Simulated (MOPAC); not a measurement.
Geometry relaxation of Si2NH5F2 (part 1 of 3)

System: Si2NH5F2, SMILES N[Si](F)(F)[SiH3].
Method: AM1, closed shell (MOPAC 23.2.5).

The geometry comes from this level: GFN2-xTB.

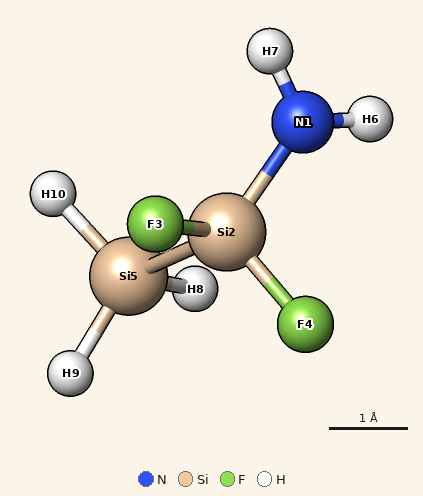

**Figure 1.** The input geometry (ball-and-stick view, seen at a tilt; atoms are numbered from 1 in the order of the input). Bond lengths as drawn: F–Si 1.61 Å, H–N 1.01 Å, H–Si 1.47 Å, N–Si 1.71 Å and Si–Si 2.29 Å.

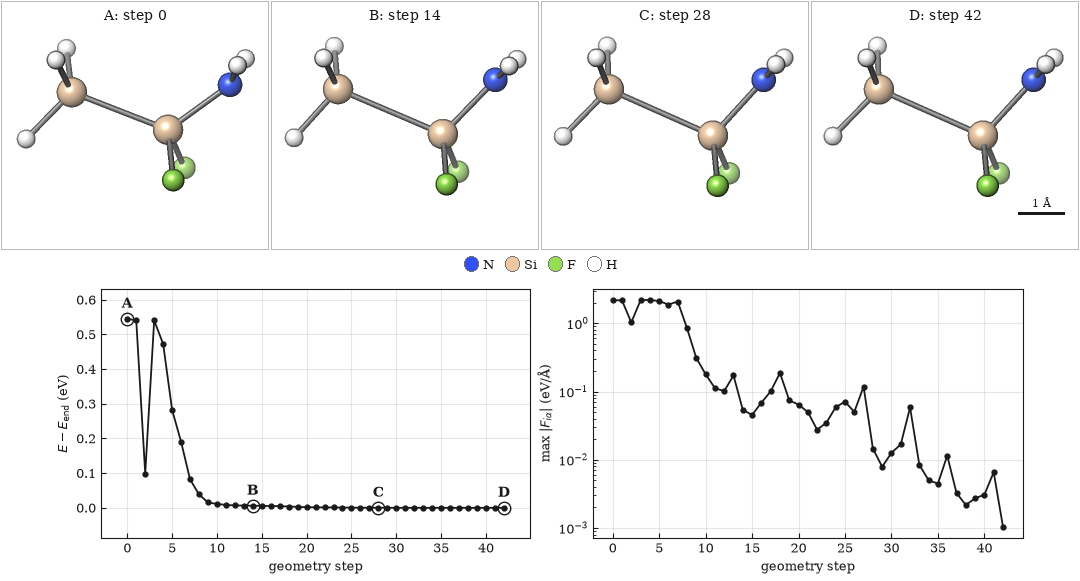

**Figure 2.** Frames of the relaxation (ball-and-stick view, seen on its broad side) above the curves, on which the letters mark them (steps are counted from 0).

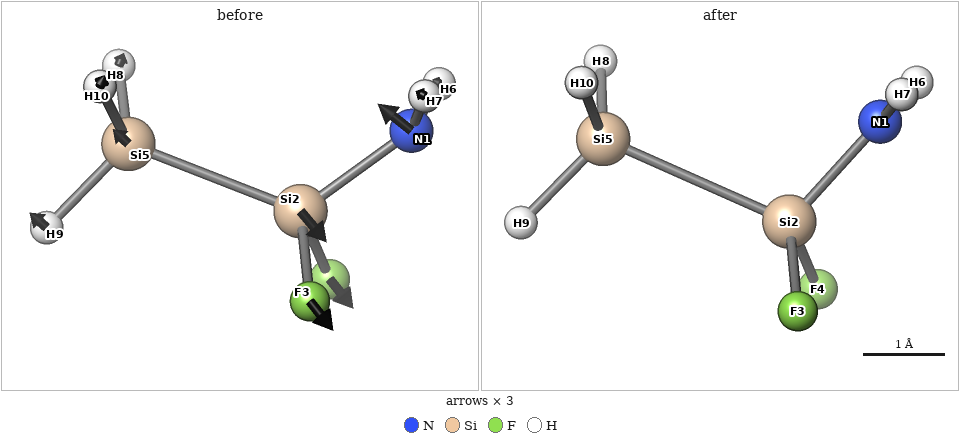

**Figure 3.** Before (left) and after (right) the relaxation, at one scale (ball-and-stick view, seen on its broad side). The black arrows give the displacements, magnified 3 times. The energy falls by 0.545 eV in 42 geometry steps. Largest force component: 2.2 eV/Å at the start, 0.001 eV/Å at the end. N1 moves most after the best rigid fit: 0.18 Å. Largest moves by element: N 0.18 Å, Si 0.17 Å, F 0.16 Å, H 0.09 Å. Among the contacts that change: Si2–Si5 2.291 → 2.525 Å, N1–Si2 1.714 → 1.690 Å, N1–H6 1.006 → 0.986 Å, Si2–F3 1.605 → 1.619 Å. Among the angles that change: N1–Si2–Si5 122.8° → 108.5°, N1–Si2–F3 104.1° → 110.7°, Si2–N1–H6 120.2° → 124.2°. (Atoms are counted from 1 in the order of the input.)

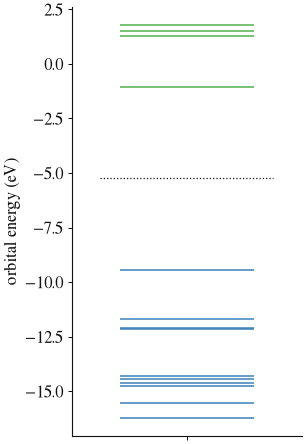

**Figure 4.** Orbital energies near the frontier; the dotted line parts filled from empty levels, and levels within 0.02 eV of each other stand side by side. Highest filled −9.44 eV, lowest empty −1.05 eV, 8.39 eV apart.

These pictures come from the run below.

**The input (f2h5nsi2.mop)**
```
AM1 CHARGE=0 PRECISE LBFGS GNORM=0.1 CYCLES=300 AUX(PRECISION=6) THREADS=1
F2H5NSi2, AM1

N     -1.063240 1     0.709160 1    -1.431440 1
Si    -0.247170 1    -0.503380 1    -0.535920 1
F      0.693460 1    -1.224260 1    -1.618440 1
F     -1.372450 1    -1.619980 1    -0.284330 1
Si     0.913220 1    -0.057120 1     1.388900 1
H     -1.922490 1     1.100560 1    -1.085670 1
H     -0.543850 1     1.391530 1    -1.956940 1
H      0.031630 1     0.538720 1     2.401790 1
H      1.524130 1    -1.249150 1     1.983370 1
H      1.986760 1     0.913890 1     1.138680 1
```

Run as:
```bash
mopac f2h5nsi2.mop
```

**What the program printed**
```
MOPAC v23.2.5
AM1 CALCULATION RESULTS

 *  AM1        - The AM1 Hamiltonian to be used
 *
 *
 *
 *                 CHARGE ON SYSTEM = 0
 *
 *
 *
 *  PRECISE    - TIGHTER CRITERIA TO BE USED
 *  LBFGS      - USE THE LBFGS GEOMETRY OPTIMIZER
 *  THREADS=1  - MULTI-THREADING NOT USED
 *  CYCLES=    - DO A MAXIMUM OF 300 STEPS
 *  GNORM      - EXIT WHEN GRADIENT NORM DROPS BELOW 0.100
 *  AUX        - OUTPUT AUXILIARY INFORMATION
AM1 CHARGE=0 PRECISE LBFGS GNORM=0.1 CYCLES=300 AUX(PRECISION=6) THREADS=1
 F2H5NSi2, AM1

   ATOM   CHEMICAL          X               Y               Z
  NUMBER   SYMBOL      (ANGSTROMS)     (ANGSTROMS)     (ANGSTROMS)

     1       N         -1.06324000  *   0.70916000  *  -1.43144000  *
     2      Si         -0.24717000  *  -0.50338000  *  -0.53592000  *
     3       F          0.69346000  *  -1.22426000  *  -1.61844000  *
     4       F         -1.37245000  *  -1.61998000  *  -0.28433000  *
     5      Si          0.91322000  *  -0.05712000  *   1.38890000  *
     6       H         -1.92249000  *   1.10056000  *  -1.08567000  *
     7       H         -0.54385000  *   1.39153000  *  -1.95694000  *
     8       H          0.03163000  *   0.53872000  *   2.40179000  *
     9       H          1.52413000  *  -1.24915000  *   1.98337000  *
    10       H          1.98676000  *   0.91389000  *   1.13868000  *

          CARTESIAN COORDINATES

    NO.       ATOM           X           Y           Z

     1         N         -1.0632      0.7092     -1.4314
     2        Si         -0.2472     -0.5034     -0.5359
     3         F          0.6935     -1.2243     -1.6184
     4         F         -1.3725     -1.6200     -0.2843
     5        Si          0.9132     -0.0571      1.3889
     6         H         -1.9225      1.1006     -1.0857
     7         H         -0.5439      1.3915     -1.9569
     8         H          0.0316      0.5387      2.4018
     9         H          1.5241     -1.2491      1.9834
    10         H          1.9868      0.9139      1.1387

           Empirical Formula: H5 N Si2 F2  =    10 atoms

      MOLECULAR POINT GROUP   :   Cs

      RHF CALCULATION, NO. OF DOUBLY OCCUPIED LEVELS = 16

          Geometry optimization using L-BFGS
 CYCLE:     1 TIME:   0.004 TIME LEFT:  2.00D  GRAD.:   106.560 HEAT: -180.6854
 CYCLE:     2 TIME:   0.004 TIME LEFT:  2.00D  GRAD.:   105.826 HEAT: -180.7986
 CYCLE:     3 TIME:   0.000 TIME LEFT:  2.00D  GRAD.:    49.778 HEAT: -190.9790
 CYCLE:     4 TIME:   0.004 TIME LEFT:  2.00D  GRAD.:   105.801 HEAT: -180.7988
 CYCLE:     5 TIME:   0.004 TIME LEFT:  2.00D  GRAD.:    93.858 HEAT: -182.3599
 CYCLE:     6 TIME:   0.000 TIME LEFT:  2.00D  GRAD.:    91.694 HEAT: -186.7500
 CYCLE:     7 TIME:   0.004 TIME LEFT:  2.00D  GRAD.:    89.509 HEAT: -188.8689
 CYCLE:     8 TIME:   0.004 TIME LEFT:  2.00D  GRAD.:    79.762 HEAT: -191.3682
 CYCLE:     9 TIME:   0.000 TIME LEFT:  2.00D  GRAD.:    41.955 HEAT: -192.3695
 CYCLE:    10 TIME:   0.004 TIME LEFT:  2.00D  GRAD.:    16.089 HEAT: -192.9057
 CYCLE:    11 TIME:   0.000 TIME LEFT:  2.00D  GRAD.:     8.842 HEAT: -193.0030
 CYCLE:    12 TIME:   0.004 TIME LEFT:  2.00D  GRAD.:     6.103 HEAT: -193.0664
 CYCLE:    13 TIME:   0.000 TIME LEFT:  2.00D  GRAD.:     4.830 HEAT: -193.1018
 CYCLE:    14 TIME:   0.004 TIME LEFT:  2.00D  GRAD.:     8.019 HEAT: -193.1090
 CYCLE:    15 TIME:   0.000 TIME LEFT:  2.00D  GRAD.:     2.486 HEAT: -193.1231
 CYCLE:    16 TIME:   0.004 TIME LEFT:  2.00D  GRAD.:     2.171 HEAT: -193.1270
 CYCLE:    17 TIME:   0.000 TIME LEFT:  2.00D  GRAD.:     3.747 HEAT: -193.1389
 CYCLE:    18 TIME:   0.004 TIME LEFT:  2.00D  GRAD.:     5.090 HEAT: -193.1527
 CYCLE:    19 TIME:   0.000 TIME LEFT:  2.00D  GRAD.:     7.084 HEAT: -193.1726
 CYCLE:    20 TIME:   0.004 TIME LEFT:  2.00D  GRAD.:     4.294 HEAT: -193.1960
 CYCLE:    21 TIME:   0.000 TIME LEFT:  2.00D  GRAD.:     3.540 HEAT: -193.2152
 CYCLE:    22 TIME:   0.004 TIME LEFT:  2.00D  GRAD.:     2.624 HEAT: -193.2273
 CYCLE:    23 TIME:   0.000 TIME LEFT:  2.00D  GRAD.:     1.366 HEAT: -193.2333
 CYCLE:    24 TIME:   0.004 TIME LEFT:  2.00D  GRAD.:     1.561 HEAT: -193.2369
 CYCLE:    25 TIME:   0.004 TIME LEFT:  2.00D  GRAD.:     2.864 HEAT: -193.2416
 CYCLE:    26 TIME:   0.000 TIME LEFT:  2.00D  GRAD.:     3.406 HEAT: -193.2475
 CYCLE:    27 TIME:   0.004 TIME LEFT:  2.00D  GRAD.:     2.569 HEAT: -193.2553
 CYCLE:    28 TIME:   0.000 TIME LEFT:  2.00D  GRAD.:     4.726 HEAT: -193.2529
 CYCLE:    29 TIME:   0.004 TIME LEFT:  2.00D  GRAD.:     0.640 HEAT: -193.2581
 CYCLE:    30 TIME:   0.000 TIME LEFT:  2.00D  GRAD.:     0.531 HEAT: -193.2583
 CYCLE:    31 TIME:   0.004 TIME LEFT:  2.00D  GRAD.:     0.645 HEAT: -193.2589
 CYCLE:    32 TIME:   0.000 TIME LEFT:  2.00D  GRAD.:     0.646 HEAT: -193.2595
 CYCLE:    33 TIME:   0.004 TIME LEFT:  2.00D  GRAD.:     2.371 HEAT: -193.2590
 CYCLE:    34 TIME:   0.000 TIME LEFT:  2.00D  GRAD.:     0.436 HEAT: -193.2602
 CYCLE:    35 TIME:   0.004 TIME LEFT:  2.00D  GRAD.:     0.270 HEAT: -193.2604
 CYCLE:    36 TIME:   0.000 TIME LEFT:  2.00D  GRAD.:     0.273 HEAT: -193.2605
 CYCLE:    37 TIME:   0.004 TIME LEFT:  2.00D  GRAD.:     0.484 HEAT: -193.2605
 CYCLE:    38 TIME:   0.000 TIME LEFT:  2.00D  GRAD.:     0.143 HEAT: -193.2606
 CYCLE:    39 TIME:   0.004 TIME LEFT:  2.00D  GRAD.:     0.114 HEAT: -193.2606
 CYCLE:    40 TIME:   0.000 TIME LEFT:  2.00D  GRAD.:     0.153 HEAT: -193.2606
 CYCLE:    41 TIME:   0.004 TIME LEFT:  2.00D  GRAD.:     0.178 HEAT: -193.2606
 CYCLE:    42 TIME:   0.000 TIME LEFT:  2.00D  GRAD.:     0.230 HEAT: -193.2607
 CYCLE:    43 TIME:   0.000 TIME LEFT:  2.00D  GRAD.:     0.051 HEAT: -193.2607

 -------------------------------------------------------------------------------
 AM1 CHARGE=0 PRECISE LBFGS GNORM=0.1 CYCLES=300 AUX(PRECISION=6) THREADS=1
 F2H5NSi2, AM1

     HERBERTS TEST WAS SATISFIED IN BFGS
     SCF FIELD WAS ACHIEVED

                              AM1 CALCULATION

          FINAL HEAT OF FORMATION =       -193.26066 KCAL/MOL =    -808.60262 KJ/MOL

          COSMO AREA              =        138.73 SQUARE ANGSTROMS
          COSMO VOLUME            =        132.45 CUBIC ANGSTROMS

          GRADIENT NORM           =          0.05081          =       0.01607 PER ATOM
          IONIZATION POTENTIAL    =          9.442142 EV
          HOMO LUMO ENERGIES (EV) =         -9.442 -1.051
          NO. OF FILLED LEVELS    =         16
          MOLECULAR WEIGHT        =        113.2140         POINT GROUP:  Cs

          MOLECULAR DIMENSIONS (Angstroms)

            Atom       Atom       Distance
            H     9    H     6     5.20369
            H     8    F     3     4.45579
            H    10    F     4     3.88872

          SCF CALCULATIONS        =         44

          WALL-CLOCK TIME         =      0.098 SECONDS
          COMPUTATION TIME        =      0.096 SECONDS

   ATOM   CHEMICAL          X               Y               Z
  NUMBER   SYMBOL      (ANGSTROMS)     (ANGSTROMS)     (ANGSTROMS)

     1       N         -0.99157674  *   0.79465803  *  -1.28946740  *
     2      Si         -0.30430195  *  -0.61165175  *  -0.65276679  *
     3       F          0.66271014  *  -1.32026638  *  -1.74029514  *
     4       F         -1.44206083  *  -1.72948798  *  -0.37723731  *
     5      Si          0.94684683  *  -0.00891925  *   1.45596154  *
     6       H         -1.89564350  *   1.11866845  *  -1.06678695  *
     7       H         -0.53089921  *   1.40299501  *  -1.91355930  *
     8       H          0.00152263  *   0.58708342  *   2.40893858  *
     9       H          1.56227720  *  -1.20108594  *   2.05409991  *
    10       H          1.99112542  *   0.96797638  *   1.12111286  *

                             CARTESIAN COORDINATES

   1    N       -0.991576739     0.794658030    -1.289467398
   2   Si       -0.304301953    -0.611651752    -0.652766786
   3    F        0.662710140    -1.320266379    -1.740295141
   4    F       -1.442060829    -1.729487982    -0.377237309
   5   Si        0.946846831    -0.008919251     1.455961538
   6    H       -1.895643496     1.118668454    -1.066786949
   7    H       -0.530899207     1.402995012    -1.913559299
   8    H        0.001522632     0.587083420     2.408938579
   9    H        1.562277201    -1.201085937     2.054099906
  10    H        1.991125421     0.967976385     1.121112859

           Empirical Formula: H5 N Si2 F2  =    10 atoms

      MOLECULAR POINT GROUP   :   Cs

                  EIGENVALUES
 -48.35606 -48.18466 -33.28677 -18.42282 -17.54325 -16.78531 -16.24789 -15.56269
 -14.75795 -14.61229 -14.43143 -14.28228 -12.14723 -12.11782 -11.70893  -9.44214
  -1.05111   1.29095   1.49941   1.80115   1.81504   2.35171   2.66482   4.77401
   5.62877

              NET ATOMIC CHARGES AND DIPOLE CONTRIBUTIONS

  ATOM NO.   TYPE          CHARGE      No. of ELECS.   s-Pop       p-Pop
    1          N          -0.785308        5.7853     1.51473     4.27058
    2         Si           1.665210        2.3348     0.72333     1.61146
    3          F          -0.455211        7.4552     1.88311     5.57210
    4          F          -0.455174        7.4552     1.88300     5.57218
    5         Si          -0.112067        4.1121     0.96686     3.14521
    6          H           0.207096        0.7929     0.79290
    7          H           0.207156        0.7928     0.79284
    8          H          -0.092392        1.0924     1.09239
    9          H          -0.086827        1.0868     1.08683
   10          H          -0.092482        1.0925     1.09248
 DIPOLE           X         Y         Z       TOTAL
 POINT-CHG.    -1.450     1.102    -1.900     2.632
 HYBRID         0.187     0.810     0.534     0.988
 SUM           -1.263     1.912    -1.366     2.668

          ATOMIC ORBITAL ELECTRON POPULATIONS

     Atom    s        px        py        pz
    1  N   1.51473   1.25481   1.42538   1.59039
    2 Si   0.72333   0.49164   0.50637   0.61345
    3  F   1.88311   1.87050   1.88499   1.81661
    4  F   1.88300   1.81893   1.81775   1.93550
    5 Si   0.96686   1.01462   0.95698   1.17361
    6  H   0.79290
    7  H   0.79284
    8  H   1.09239
    9  H   1.08683
   10  H   1.09248

 *                    *
 * JOB ENDED NORMALLY *
 *                    *

 TOTAL JOB TIME:             0.10 SECONDS

 == MOPAC DONE ==
```

**Trajectory as extended XYZ (Å, eV, eV/Å), 43 frames, from step=0 to step=42**
```
10
Properties=species:S:1:pos:R:3:forces:R:3 step=0 energy=-7.83526
N    -1.0632    0.7092   -1.4314    0.3058   1.7820   1.0147
Si   -0.2472   -0.5034   -0.5359   -1.3998  -0.0369  -2.1852
F     0.6935   -1.2243   -1.6184    0.9094  -0.6457  -0.6418
F    -1.3724   -1.6200   -0.2843   -0.7419  -0.9790   0.4326
Si    0.9132   -0.0571    1.3889    1.0475   0.9062   1.8941
H    -1.9225    1.1006   -1.0857    0.4872  -0.3380  -0.5879
H    -0.5438    1.3915   -1.9569   -0.6076  -0.5819   0.1119
H     0.0316    0.5387    2.4018   -0.0791   0.0131   0.0416
H     1.5241   -1.2491    1.9834    0.0138  -0.1585  -0.0294
H     1.9868    0.9139    1.1387    0.0646   0.0387  -0.0507
10
Properties=species:S:1:pos:R:3:forces:R:3 step=1 energy=-7.84017
N    -1.0632    0.7096   -1.4312    0.3082   1.7637   1.0136
Si   -0.2475   -0.5034   -0.5364   -1.3915  -0.0475  -2.1753
F     0.6937   -1.2244   -1.6186    0.9018  -0.6406  -0.6368
F    -1.3726   -1.6202   -0.2842   -0.7358  -0.9710   0.4288
Si    0.9135   -0.0569    1.3893    1.0413   0.9009   1.8828
H    -1.9224    1.1005   -1.0858    0.4758  -0.3313  -0.5834
H    -0.5440    1.3914   -1.9569   -0.6008  -0.5709   0.1050
H     0.0316    0.5387    2.4018   -0.0808   0.0146   0.0444
H     1.5241   -1.2492    1.9834    0.0145  -0.1591  -0.0285
H     1.9868    0.9139    1.1387    0.0672   0.0411  -0.0507
10
Properties=species:S:1:pos:R:3:forces:R:3 step=2 energy=-8.28163
N    -1.0347    0.7673   -1.3673   -0.2366   1.0322  -0.0988
Si   -0.3131   -0.5410   -0.6487    0.6674  -0.3506   0.8764
F     0.7289   -1.2503   -1.6446    0.3445  -0.3984  -0.5970
F    -1.4016   -1.6590   -0.2681   -0.5699  -0.6028  -0.0036
Si    0.9624   -0.0142    1.4780   -0.2067  -0.1861  -0.3744
H    -1.9279    1.1005   -1.1098   -0.0281   0.0570  -0.1710
H    -0.5620    1.3890   -1.9727   -0.1628  -0.0044  -0.0629
H     0.0208    0.5449    2.4138   -0.2813   0.2208   0.3935
H     1.5273   -1.2617    1.9843    0.0771  -0.1156   0.0820
H     1.9999    0.9245    1.1352    0.3962   0.3479  -0.0443
```
